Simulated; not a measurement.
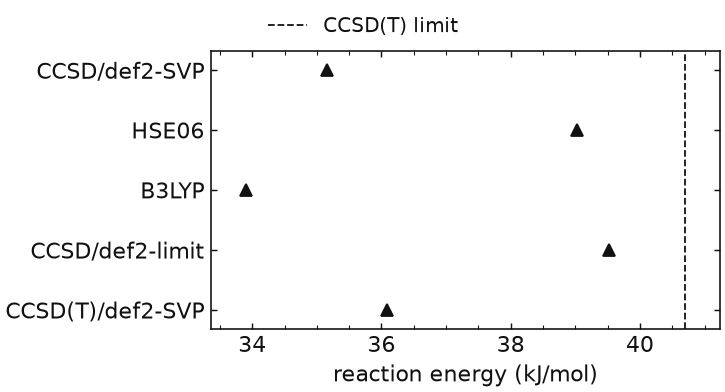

Electronic reaction energy of C₃H₉N (CN(C)C) + SnH₃OBr ([OH][SnH2][Br]) → CH₅BrOSn (C[O][SnH2][Br]) + C₂H₇N (CNC) (SMILES in brackets) at several levels (functionals in def2-TZVPP unless a basis is named), isolated molecules at PBE0-D4 triple-zeta geometries, minima by their frequencies, no zero-point or thermal terms. The line is frozen-core CCSD(T) at the basis limit (MP2 extrapolated from triple and quadruple zeta, plus CCSD(T) less MP2 in a smaller set). The distance of CCSD/def2-SVP and CCSD(T)/def2-SVP to the limit includes basis error. Core potentials past Kr.

What do zero-point energy and temperature add?

Answer. Zero-point change 1.8 kJ/mol; at 298.15 K and 1 bar the CCSD(T) limit plus thermal terms gives an enthalpy of reaction of 43.7 and a free energy of 37.6 kJ/mol (harmonic PBE0-D4 modes, ideal gas).

What range do the values span, the line included?

Answer. From 33.9 kJ/mol (B3LYP) to 40.7 kJ/mol (CCSD(T) limit).

Known limits of this run: no scalar relativity up to krypton; outer-core shells are correlated without core-valence functions, which makes the correlated values less sure; spin-orbit coupling is left out, and with Sn it can shift these values; one conformer of each flexible molecule.
